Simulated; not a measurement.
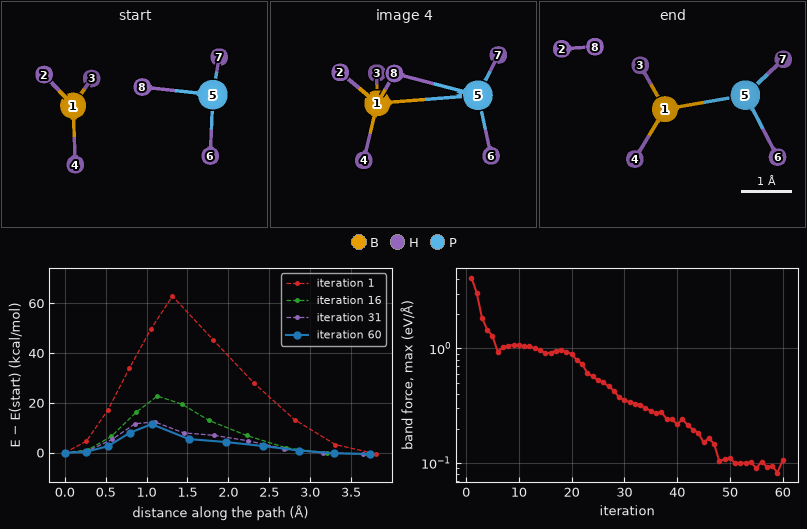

A nudged-elastic-band calculation for BPH₆. Images are numbered from 0 (start) to 10 (end). The plot follows the band through its iterations. A ball-and-stick model, seen from a free direction.

Method: RKS B3LYP-D4/def2-SVP. Set-up: 9 movable images; climbing image; force threshold 0.05 eV/Å; iteration limit 60; optimiser FIRE; starting path through a guess of the saddle point.

Judge this run.

The result isn't final. The band hadn't converged when the run stopped after 60 iterations. The largest component of the band force went from 4.2 to 0.11 eV/Å. The barrier read from it is provisional, though the highest image hardly moved in the last two iterations. The first iteration put the highest image at 62.9 kcal/mol. The highest point, image 4, lies 11.5 kcal/mol above the start and 12.0 kcal/mol above the end; the end is at −0.5 kcal/mol relative to the start.

The run took 12 min on 1 thread of Arm Neoverse V1, on a shared host, peak memory 0.11 GiB.
